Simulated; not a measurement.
# How twisted 1T-MgBr2 bilayer changes with twist angle

How do forces, levels, charges and cost change with the twist angle, which sets the moiré cell and the mix of stacking registries?

Computed with an electronic-structure code: Kohn-Sham DFT, PBE+D3(BJ), PAW (set soft_2). Every run is a single point, with the atoms held where the recipe put them (cutoff of the plane-wave runs 420 eV, fixed occupations).

First member: 1T-MgBr2 (a = 3.82 Å) under 1T-MgBr2 (a = 3.82 Å), bilayer, commensurate cell of 19 unit cells a layer, twist 13.17 deg; facing planes 3.12 Å apart; 12 Å of vacuum; layers as built, displaced by a Gaussian of 0.01 Å.

Last member: 1T-MgBr2 (a = 3.82 Å) under 1T-MgBr2 (a = 3.82 Å), bilayer, commensurate cell of 13 unit cells a layer, twist 87.80 deg; facing planes 3.12 Å apart; 12 Å of vacuum; layers as built, displaced by a Gaussian of 0.01 Å.

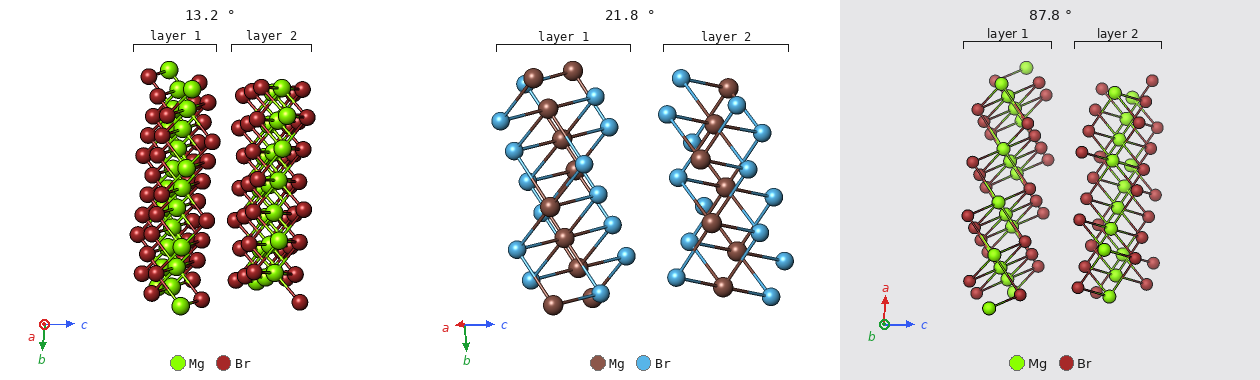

Three members of the series, labelled by twist angle. Some periodic images of atoms are drawn too.

The members:

```
twist angle (°)  reduced formula  atoms  valence electrons  k-mesh        basis
          13.17            MgBr2    114                912   1×1×1  plane waves
          21.79            MgBr2     42                336   1×1×1  plane waves
          87.80            MgBr2     78                624   1×1×1  plane waves
```

The input of the first member, without its atom lines; other members have their own cell and atoms, and may differ in mesh, basis and outputs:

```yaml
crystal:
  lattice:
    - [16.651, 0.0, 0.0]
    - [-8.3255, 14.42019, 0.0]
    - [0.0, 0.0, 21.12]
  atoms:
    [... 114 lines ...]
kpoints:
  mp_grid: { grid: [1, 1, 1] }
hamiltonian:
  xc: pbe
  dispersion: d3bj
scf:
  occupations: { method: fixed }
output:
  forces: true
  populations: true
  dos:
    method: { smearing: { sigma: 0.08 } }
    de: 0.1
    projected:
      site_lists:
        Br: [Br]
        Mg: [Mg]
        layer_1: [0, 1, 2, 3, 4, 5, 6, 7, 8, 9, 10, 11, 12, 13, 14, 15, 16, 17, 18, 19, 20, 21, 22, 23, 24, 25, 26, 27, 28, 29, 30, 31, 32, 33, 34, 35, 36, 37, 38, 39, 40, 41, 42, 43, 44, 45, 46, 47, 48, 49, 50, 51, 52, 53, 54, 55, 56]
        layer_2: [57, 58, 59, 60, 61, 62, 63, 64, 65, 66, 67, 68, 69, 70, 71, 72, 73, 74, 75, 76, 77, 78, 79, 80, 81, 82, 83, 84, 85, 86, 87, 88, 89, 90, 91, 92, 93, 94, 95, 96, 97, 98, 99, 100, 101, 102, 103, 104, 105, 106, 107, 108, 109, 110, 111, 112, 113]
  eigenvalues: true
  write_density: true
  write_potential: true
  volumetric_format: npy
```

Results; charges are mean Löwdin charges in e:

```
twist angle (°)  r.m.s. force (eV/Å)  gap (eV)  q(Br)  q(Mg)
          13.17                0.115                4.54  -0.61  +1.41
          21.79                0.111                4.64  -0.61  +1.41
          87.80                0.115                4.57  -0.61  +1.41
```

The gap is that between the highest filled and lowest empty Kohn-Sham level on the run's k-points; surface or edge levels can set it, and semilocal functionals tend to put gaps under measured ones. The projection misses up to 0.062 e an atom, so the charges add up to more than the cell's charge.

Bonds in each cell, which the recipe sets and DFT didn't move; cutoffs follow each cell's own g(r) within set bounds (mean length in Å, and neighbours of the second kind about the first):

```
twist angle (°)  Br-Mg length  Br-Mg count
          13.17         2.667         3.00
          21.79         2.667         3.00
          87.80         2.667         3.00
```

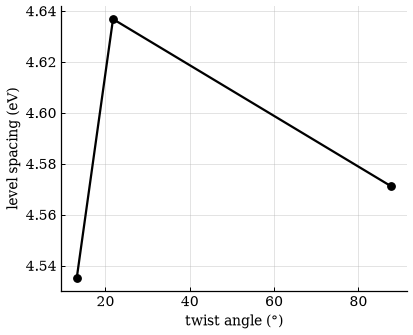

Results against twist angle.

Cost on 8 threads of Arm Neoverse V2, shared host:

```csv
twist angle (°),atoms,basis,k-mesh,SCF cycles,time,host memory (GiB),Δ force from the first basis (meV/Å)
13.17,114,plane waves,1×1×1,6,67 s,6.8,-
13.17,114,support functions,1×1×1,17,3.3 min,7.7,0.29
21.79,42,plane waves,1×1×1,6,6.5 s,1.6,-
21.79,42,support functions,1×1×1,24,72 s,2.9,0.26
87.80,78,plane waves,1×1×1,7,30 s,3.8,-
87.80,78,support functions,1×1×1,16,2 min,5.6,0.29
```

Times include the outputs that each run asked for, on hosts shared with other jobs.

The gap lies between 4.54 and 4.64 eV (large angles can repeat smaller ones by the lattice's symmetry, so no trend is read); each angle folds other k-points onto its coarse mesh, so sampling can make such differences. Support functions take 11 times the wall time of plane waves at 42 atoms and 2.9 times at 114 (the times hold unlike extra outputs; shared hosts, so rough).

Caveats: Beside vacuum, support functions can miss their usual error bounds without a warning. The random displacements of the recipe add to the forces of every member.

[Logs are printed without paths, hosts, clocks, repeated set-up lines and the standing remarks that a program may print on its own settings, such as how far it seeks lower states.]

[Hosts, paths, dates, database ids (printed as entryN), source tags and the programs' standing remarks are cut or masked in the printed files.]
